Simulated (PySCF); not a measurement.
## Electronic structure of C$_{6}$H$_{13}$Al (SMILES C=[CH][Al]([CH2]C)[CH2]C) in real space

| atom | x (Å) | y (Å) | z (Å) |
| --- | --- | --- | --- |
| Al | 0.0363 | 0.1847 | -0.2198 |
| C | 1.9332 | -0.0150 | 0.2863 |
| C | 2.1670 | -0.7256 | 1.6254 |
| H | 2.4090 | 0.9820 | 0.3037 |
| H | 2.4554 | -0.5686 | -0.5171 |
| H | 3.2389 | -0.8475 | 1.8557 |
| H | 1.7247 | -0.1701 | 2.4694 |
| H | 1.7179 | -1.7325 | 1.6418 |
| C | -0.8436 | 1.9445 | -0.2966 |
| C | -2.3192 | 1.9538 | -0.6961 |
| H | -0.2558 | 2.5863 | -0.9813 |
| H | -0.7095 | 2.4223 | 0.6937 |
| H | -2.7479 | 2.9699 | -0.7190 |
| H | -2.4744 | 1.5183 | -1.6968 |
| H | -2.9359 | 1.3623 | 0.0004 |
| C | -0.9668 | -1.4443 | -0.6300 |
| C | -0.3555 | -2.6390 | -0.7075 |
| H | -2.0486 | -1.4459 | -0.8305 |
| H | 0.7225 | -2.7518 | -0.5303 |
| H | -0.8852 | -3.5699 | -0.9521 |

Geometry: PBE0-D3(BJ)/def2-SVP.

These are results of PySCF, PBE0/pcSseg-1 Al:pcSseg-2, SCF density, gas phase, non-relativistic, not measurements.

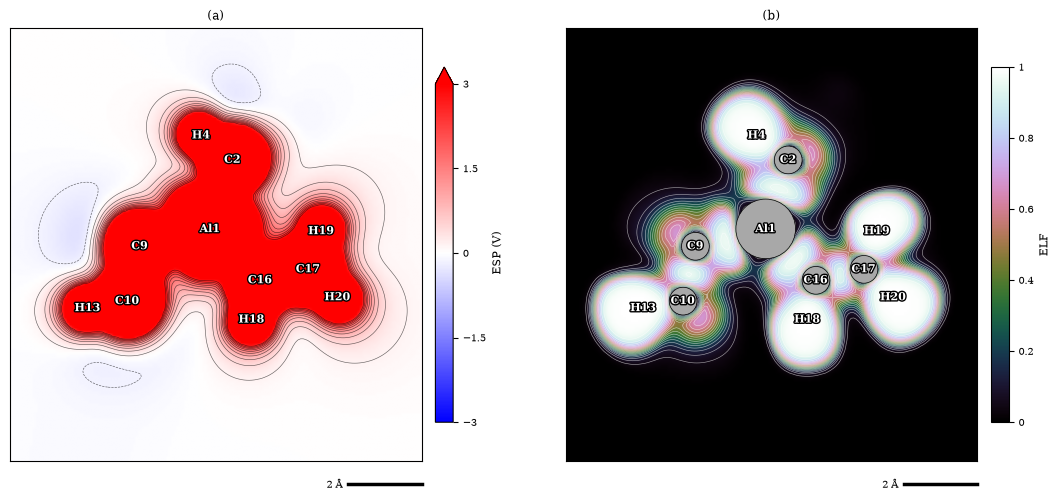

Figure 1. (a) electrostatic potential; (b) electron localisation function on the plane of atoms C9, C10 and H13. Grey discs cover the atomic cores in the ELF map.

**What does the map show?**

- The section cuts through Al, C and H sites.
- C–C (1.34 Å): the ELF peaks at about 0.95 between the atoms; a short, multiple covalent bond.
- C–Al (1.96 Å): the ELF peaks at about 0.95 between the atoms (a shared but strongly polarised pair).
- C–H (1.10 Å): the ELF climbs to about 1 towards the hydrogen, as it does in any bond to H: a covalent bond by its length.
- C–C (1.53 Å): the ELF peaks at about 0.95 between the atoms (localised, covalent bonding).
- In this plane, outside the dense part of the molecule, the potential is most negative (−0.3 V) near C9.

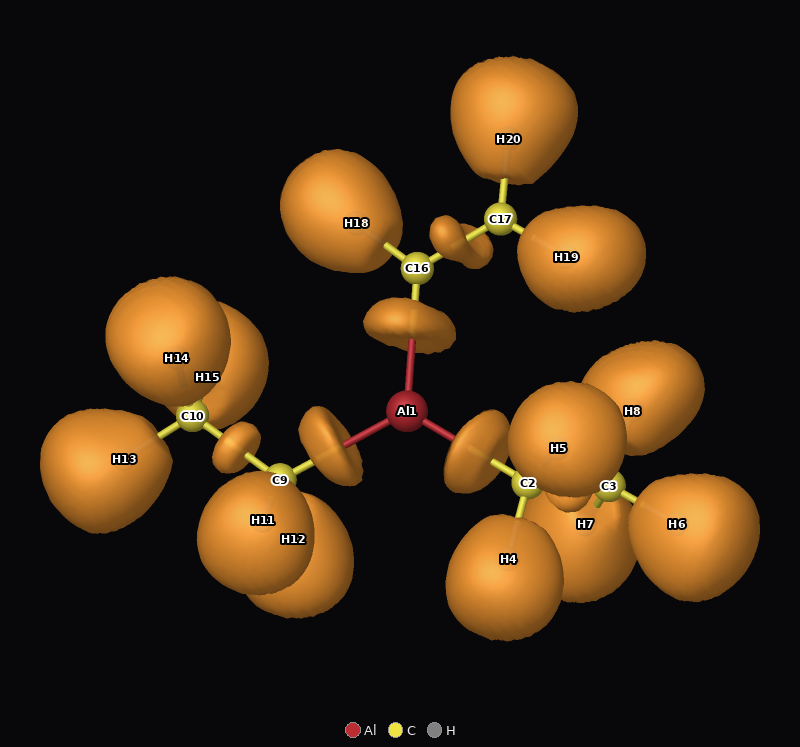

Figure 2. Isosurface of the electron localisation function at 0.85 (orange), seen across its widest extent. Core shells and regions of very low density are left out.

**What do the ELF domains correspond to?**

The ELF exceeds this value in three regions between bonded Al–C atoms (shared pairs), three regions between bonded C–C atoms (shared pairs) and 13 regions around hydrogen nuclei.

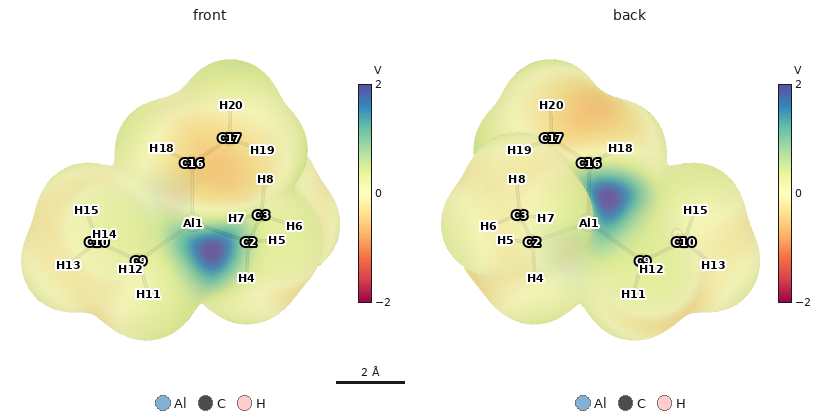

Figure 3. The electrostatic potential painted on the density surface at 0.001 e/bohr³, seen from the front and from behind; red is negative and blue positive.

**Where is the surface potential most negative and most positive?**

The most negative region (about −0.6 V) lies over the π face of C16 and C17, the most positive (about +1.9 V) over Al1.

**What dipole moment does the calculation give?**

Its dipole moment is 0.16 D.

Time and hardware: the PBE0/pcSseg-1 Al:pcSseg-2 NMR shielding run behind this (20 atoms in its input) needed 81 s of wall time on one thread of Arm Neoverse N1, with a peak memory of 1 GiB. The host was shared with other jobs.
